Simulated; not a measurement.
# Simulated STM of Mo(211), part 2 of 3

What would an STM show on Mo(211) at several biases?

Plane-wave DFT, PBE-D3(BJ), built-in PAW (the session's first sound run).

So far, work function, upper face (eV): step 2 (relaxing the slab) 4.08.

### 3. Images and spectra

This step: plane-wave DFT, PBE-D3(BJ), built-in PAW; Tersoff-Hamann images.

In the Tersoff-Hamann model the current follows the density of the states between the Fermi level and the bias, at the tip's place. That density is a faint tail, so the mesh is dense, empty bands are added and converged tightly, and narrow windows give the spectrum.

input.yaml reads:

```yaml
crystal:
  lattice:
    - [2.72798002, 0.0, 0.0]
    - [0.0, 4.45477272, 0.0]
    - [0.0, 0.0, 24.7158926898]
  atoms:
    - { symbol: Mo, position: [0.0, 0.5, 0.3439082742] }
    - { symbol: Mo, position: [0.33333333, 0.0, 0.3959388495] }
    - { symbol: Mo, position: [0.6902076096, 0.5, 0.4429736967] }
    - { symbol: Mo, position: [0.0100514891, 0.0, 0.4972085209] }
    - { symbol: Mo, position: [0.3343446026, 0.5, 0.5488208741] }
    - { symbol: Mo, position: [0.6878479072, 0.0, 0.6008332805] }
    - { symbol: Mo, position: [0.0354652884, 0.5, 0.6445126223] }
kpoints:
  mp_grid: { grid: [22, 14, 1] }
hamiltonian:
  xc: pbe
  dispersion: d3bj
scf:
  occupations: { method: fermi_dirac, width: 0.05 }
  convergence: { dr2_threshold: 1.0e-09 }
  n_extra_bands: 17
efield:
  axis: 3
  dipole_correction: true
  ramp_position: 0.97
  ramp_width: 0.06
output:
  band_densities:
    - { e_range: [-0.2, 0] }
    - { e_range: [-0.7, 0] }
    - { e_range: [-1.5, 0] }
    - { e_range: [0, 0.2] }
    - { e_range: [0, 0.7] }
    - { e_range: [0, 1.5] }
    - { e_range: [-2.0, -1.8] }
    - { e_range: [-1.8, -1.6] }
    - { e_range: [-1.6, -1.4] }
    - { e_range: [-1.4, -1.2] }
    - { e_range: [-1.2, -1.0] }
    - { e_range: [-1.0, -0.8] }
    - { e_range: [-0.8, -0.6] }
    - { e_range: [-0.6, -0.4] }
    - { e_range: [-0.4, -0.2] }
    - { e_range: [0.2, 0.4] }
    - { e_range: [0.4, 0.6] }
    - { e_range: [0.6, 0.8] }
    - { e_range: [0.8, 1.0] }
    - { e_range: [1.0, 1.2] }
    - { e_range: [1.2, 1.4] }
    - { e_range: [1.4, 1.6] }
    - { e_range: [1.6, 1.8] }
    - { e_range: [1.8, 2.0] }
  band_residual_tolerance: 0.0001
  dos: { projected: true, e_range: [-5, 4] }
  write_potential: true
  write_density: true
  volumetric_format: npy
```

Started as:

```console
$ dft run input.yaml --threads 2 --pin off --max-ram 3072MiB --backend cpu --events-out ev --progress --plain --runs-dir out
```

Numbers of over 12 decimals in the logs are rounded to 6 here.

The program printed:

```text
[...]
Crystal: 7 atoms, lattice volume = 300.361 Å³
Basis set: ecut = 420 eV, 5929 PW (Γ)
Bands: 66, of which v1, the nominal top of the filled ones, is band 49 counted from 1 (48 counted from 0)
Symmetry: 2 space group operations
[...]
k-points: 96 of 308 (time reversal used)
[...]
SCF iter   1: F=—  HF=-34691.243769 eV  |F-HF|=—  |Δ(HF+E_count)|=         —  Δρ=4.29e-3  dr2=2.81e-1  ethr=1.77e-3  p=-0.002 e·Å  D=-9.34e-4 V/Å  ΔV_dip=0.02 eV  dr2_dipole=6.02e-2  V_vac-E_F(+/−)=3.91/3.89 eV  ⟨swp⟩=8.2  Hψ=28583  notcnv=0  defer=95
[...]
SCF iter  10: F=-34691.238509 eV  HF=-34691.238509 eV  |F-HF|=2.76e-10  |Δ(HF+E_count)|=   3.59e-9  Δρ=2.85e-7  dr2=2.54e-10  ethr=1.02e-12  p=-0.009 e·Å  D=-5.52e-3 V/Å  ΔV_dip=0.14 eV  dr2_dipole=2.79e-11  V_vac-E_F(+/−)=4.05/3.91 eV  ⟨swp⟩=16.0  Hψ=22116  notcnv=0
SCF 1 converged in 10 iterations: F = -34691.238509 eV  dr2 = 2.54e-10
[...]
NSCF: frozen V_eff on 45 k-points
efield: sawtooth ramp at fractional position 0.9700 (kept from the solve that this one continues, or follows in the run), width 0.0600; the density the first Hamiltonian is built on has a dipole p = -0.009 e·Å; the dipole correction subtracts the counter field D = -5.52e-3 V/Å, which shifts the + side's vacuum level by +0.14 eV against the − side's; the planar-averaged density in the ramp window peaks in size at 2.7e-6 e/Å³
[...]
SCF converged after 10 iterations
Free energy (F): -34691.238509 eV
[...]
Internal energy: -34691.189366 eV  (E = F + TS)
E sigma→0 (E₀):  -34691.213937 eV
Entropy (-TS):   -0.049143 eV (-7.020 meV/atom)
Fermi energy:    5.225407 eV
Dipole field:    D = -0.005523 V/Å  (p = -0.009168 e·Å, saw-weighted, corrected)
Work function:   Φ+ = 4.0465 eV   Φ− = 3.9100 eV
[...]
--- Band table (eV; the first three rows and the last of 96) ---
  k-point 0: bands = [... 45 lower, 3.8079, 3.9831, 4.0472, 4.5437, 4.6889, 5.5110, 6.0112, 6.1461, ... 13 higher]
  k-point 1: bands = [... 45 lower, 3.7900, 4.0030, 4.1681, 4.5672, 4.7447, 5.5548, 6.0361, 6.1685, ... 13 higher]
  k-point 2: bands = [... 45 lower, 3.9127, 4.1293, 4.4261, 4.7385, 4.8946, 5.6841, 6.0886, 6.1748, ... 13 higher]
  k-point 95: bands = [... 45 lower, 4.0006, 4.5376, 5.5184, 5.6732, 5.8109, 5.8218, 6.4931, 6.5224, ... 13 higher]
--- Band densities, each state counted as filled ---
  window                                       electrons  max residual (eV)  cut levels
  e_range: [-0.2, 0]                            1.155844             4.2e-6           0
  e_range: [-0.7, 0]                            3.448052             4.2e-6           0
  e_range: [-1.5, 0]                            9.493506             4.2e-6           0
  e_range: [0, 0.2]                             1.285714             4.5e-5           0
  e_range: [0, 0.7]                             5.571429             4.7e-5           0
  e_range: [0, 1.5]                            14.233766             4.7e-5           0
  e_range: [-2, -1.8]                           1.772727             3.7e-6           0
  e_range: [-1.8, -1.6]                         2.227273             3.6e-6           0
  e_range: [-1.6, -1.4]                         1.948052             3.6e-6           0
  e_range: [-1.4, -1.2]                         1.727273             3.7e-6           0
  e_range: [-1.2, -1]                           1.389610             3.4e-6           0
  e_range: [-1, -0.8]                           1.370130             3.4e-6           0
  e_range: [-0.8, -0.6]                         0.831169             3.1e-6           0
  e_range: [-0.6, -0.4]                         1.194805             3.6e-6           0
  e_range: [-0.4, -0.2]                         0.772727             3.1e-6           0
  e_range: [0.2, 0.4]                           1.707792             4.7e-5           0
  e_range: [0.4, 0.6]                           1.590909             4.2e-5           0
  e_range: [0.6, 0.8]                           1.538961             3.3e-5           0
  e_range: [0.8, 1]                             2.110390             3.5e-5           0
  e_range: [1, 1.2]                             2.305195             3.4e-5           0
  e_range: [1.2, 1.4]                           2.097403             3.4e-5           0
  e_range: [1.4, 1.6]                           2.727273             3.5e-5           0
  e_range: [1.6, 1.8]                           2.090909             3.2e-5           0
  e_range: [1.8, 2]                             2.220779             3.0e-5           0
```

Elapsed: 5.8 min, on 2 threads of Arm Neoverse N1, shared host; peak memory 1.9 GiB; 12 min of CPU time.

The column dr2 measures how far the density is from self-consistency, as an energy; F and HF (Harris–Foulkes) agree once it is small.

Numbers from this step:

* energy at zero smearing: -34691.2139 eV
* work function, upper face: 4.046 eV
* work function, lower face: 3.910 eV
* dipole along the normal: -0.009168 e·Å
* decay constant at -0.2 V: 1.103 Å⁻¹
* decay constant at -0.7 V: 1.099 Å⁻¹
* decay constant at -1.5 V: 1.129 Å⁻¹
* decay constant at +0.2 V: 1.034 Å⁻¹
* decay constant at +0.7 V: 1.011 Å⁻¹
* decay constant at +1.5 V: 0.9363 Å⁻¹
* step between the vacuum levels: 0.1365 eV

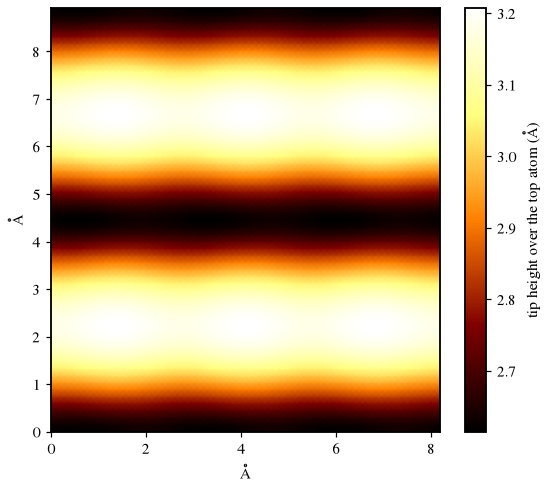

Tip height over the top atom over a1 and a2. Constant current at the density 8.655e-04 e/Å^3, sample bias +0.7 V. The cell is repeated, with its origin at the lower left corner.

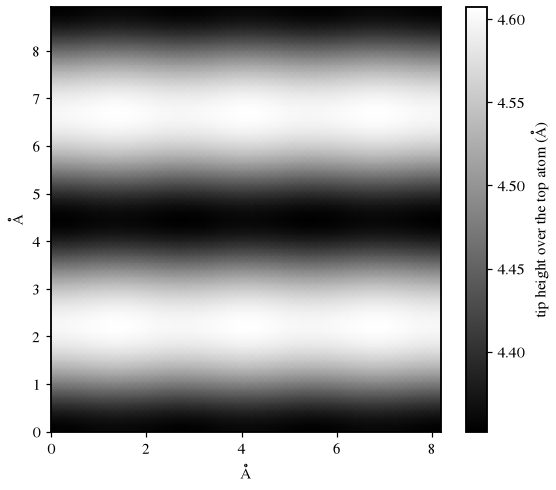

Tip height over the top atom over a1 and a2. Constant current at the density 4.256e-05 e/Å^3, sample bias +0.7 V. The cell is repeated, with its origin at the lower left corner.

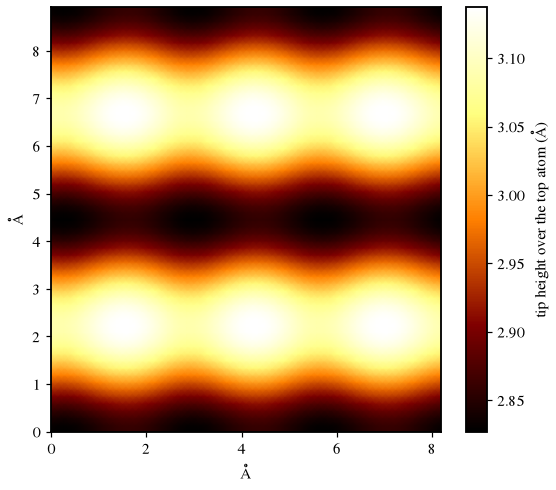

Tip height over the top atom over a1 and a2. Constant current at the density 4.363e-04 e/Å^3, sample bias -0.7 V. The cell is repeated, with its origin at the lower left corner.

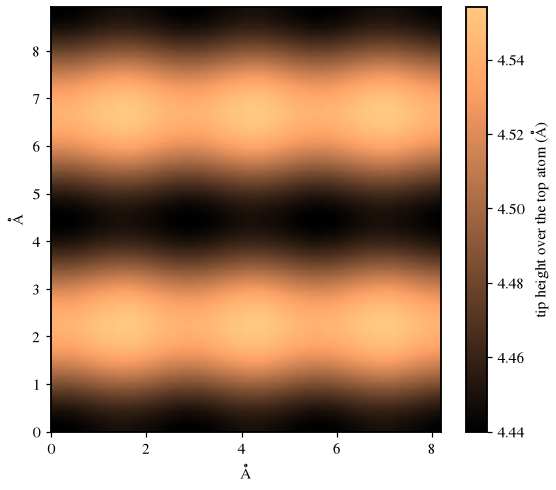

Tip height over the top atom over a1 and a2. Constant current at the density 1.651e-05 e/Å^3, sample bias -0.7 V. The cell is repeated, with its origin at the lower left corner.

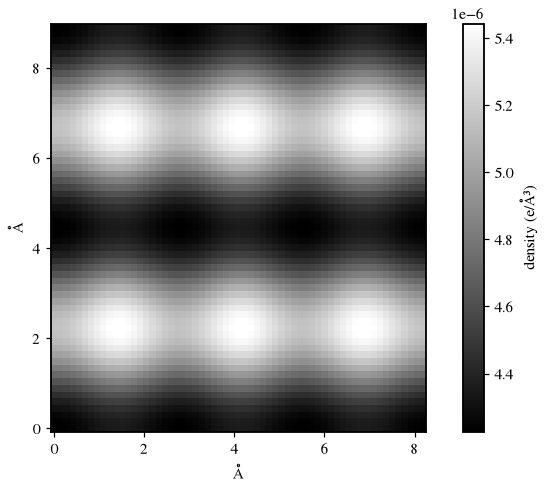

Density over a1 and a2. Constant height 4.5 Å over the top atom, sample bias -0.2 V. The cell is repeated, with its origin at the lower left corner.

Table of local density of states 4 A over the top atom by energy, zero at the Fermi level; values in e/(Å³ eV):

```csv
energy (eV),mean over the cell,over Mo (atom 7)
-1.90,1.7e-5,2.3e-5
-1.70,2.1e-5,2.4e-5
-1.50,1.4e-5,1.8e-5
-1.30,2.7e-5,3.1e-5
-1.10,1.8e-5,2.1e-5
-0.90,4.0e-5,5.0e-5
-0.70,4.7e-5,5.9e-5
-0.50,1.0e-4,1.2e-4
-0.30,5.9e-5,6.7e-5
-0.10,7.3e-5,8.0e-5
0.10,1.4e-4,1.7e-4
0.30,2.2e-4,2.8e-4
0.50,1.3e-4,1.7e-4
0.70,1.5e-4,2.0e-4
0.90,2.0e-4,2.8e-4
1.10,3.6e-4,5.0e-4
1.30,4.2e-4,5.7e-4
1.50,3.9e-4,5.6e-4
1.70,1.9e-4,2.8e-4
1.90,1.9e-4,2.6e-4
```

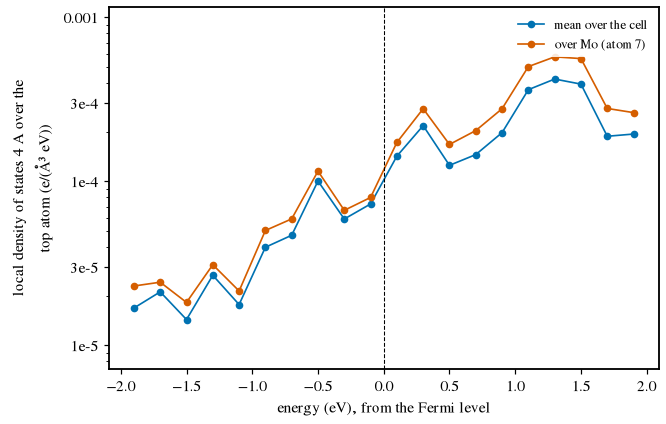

Local density of states 4 A over the top atom, plotted against energy.

States from 0 to 0.2 eV. The planar mean of the window's density by height over the top atom:

| height over the top atom (Å) | planar mean of the window's density (e/Å³) |
| --- | --- |
| 1.50 | 0.00351 |
| 1.75 | 0.00233 |
| 2.00 | 0.00150 |
| 2.25 | 9.4e-4 |
| 2.50 | 5.8e-4 |
| 2.75 | 3.6e-4 |
| 3.00 | 2.2e-4 |
| 3.25 | 1.3e-4 |
| 3.50 | 8.0e-5 |
| 3.75 | 4.8e-5 |
| 4.00 | 2.8e-5 |
| 4.25 | 1.7e-5 |
| 4.50 | 1.0e-5 |
| 4.75 | 5.9e-6 |
| 5.00 | 3.5e-6 |
| 5.25 | 2.0e-6 |
| 5.50 | 1.2e-6 |
| 5.75 | 7.0e-7 |
| 6.00 | 4.1e-7 |
| 6.25 | 2.4e-7 |
| 6.50 | 1.4e-7 |
| 6.75 | 8.2e-8 |
| 7.00 | 4.8e-8 |

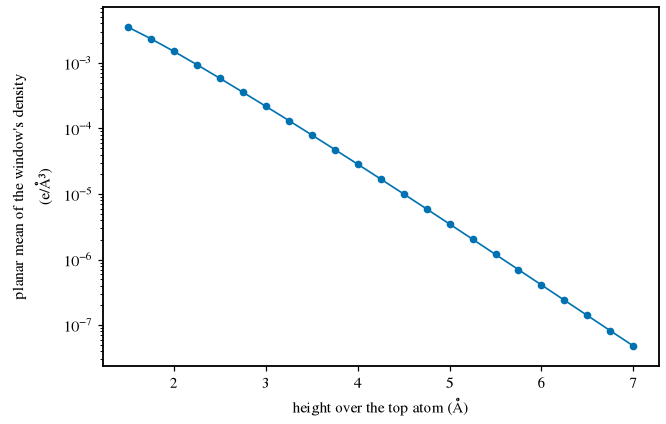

Planar mean of the window's density against height over the top atom.

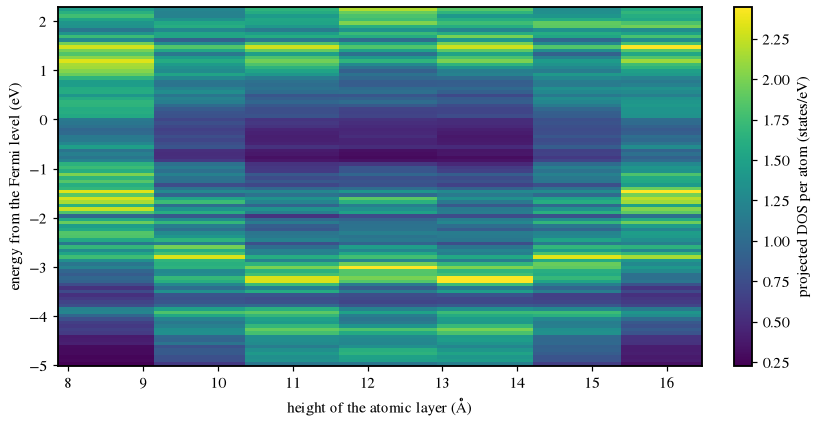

Projected DOS per atom over height of the atomic layer and energy from the Fermi level. Layers: Mo Mo Mo Mo Mo Mo Mo from below.

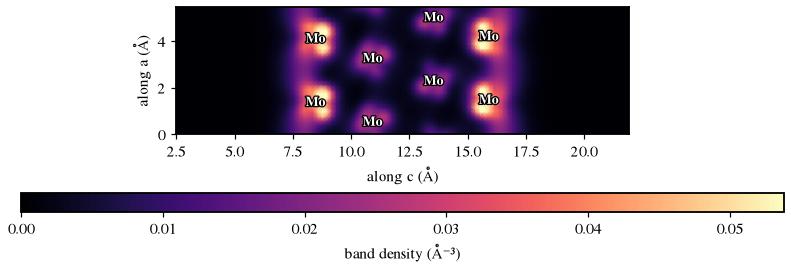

Band density in the ca plane at fractional y = 0.500, with atoms of Mo within 0.2 Å of it. The map starts off the cell's origin, so that atoms lie inside it. The far vacuum is left out of the map.

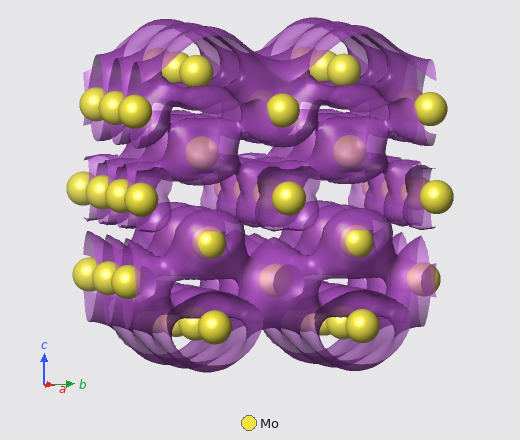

Surface of band density = 0.007 Å⁻³, which holds about 70 % of the integral of its size. 3×2×1 cells are drawn.

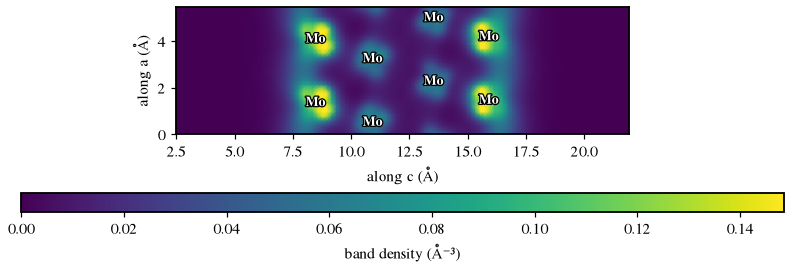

Band density in the ca plane at fractional y = 0.500, with atoms of Mo within 0.2 Å of it. The map starts off the cell's origin, so that atoms lie inside it. The far vacuum is left out of the map.

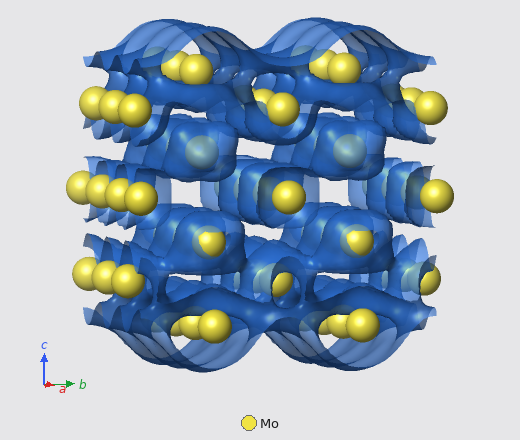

Surface of band density = 0.021 Å⁻³, which holds about 70 % of the integral of its size. 3×2×1 cells are drawn.

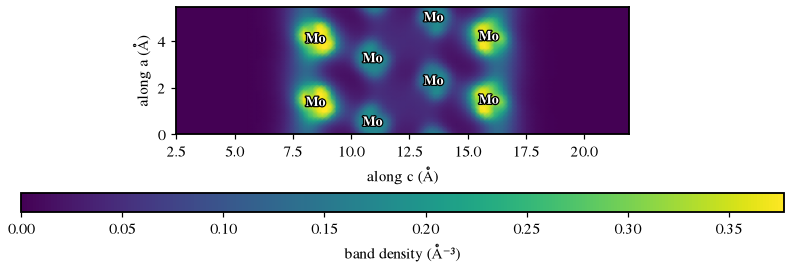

Band density in the ca plane at fractional y = 0.500, with atoms of Mo within 0.2 Å of it. The map starts off the cell's origin, so that atoms lie inside it. The far vacuum is left out of the map.

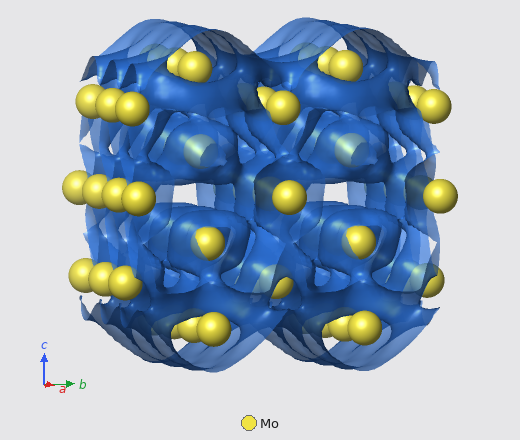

Surface of band density = 0.057 Å⁻³, which holds about 70 % of the integral of its size. 3×2×1 cells are drawn.

By hand: a state at energy E under a flat barrier decays with κ = 0.512 √(barrier in eV) Å⁻¹. For the window at +0.2 V the mean barrier is 4.05 − (+0.10) = 3.95 eV, so κ = 1.02 Å⁻¹ for states at the zone centre; the fit gives 1.03 Å⁻¹. The two agree.

Over the biases and setpoints the corrugation runs from 0.11 to 0.76 Å.

(Continued in part 3 of 3.)

[Logs are printed without paths, hosts, clocks, repeated set-up lines and the standing remarks that a program may print on its own settings, such as how far it seeks lower states.]

[Hosts, paths, dates, database ids (printed as entryN), source tags and the programs' standing remarks are cut or masked in the printed files.]
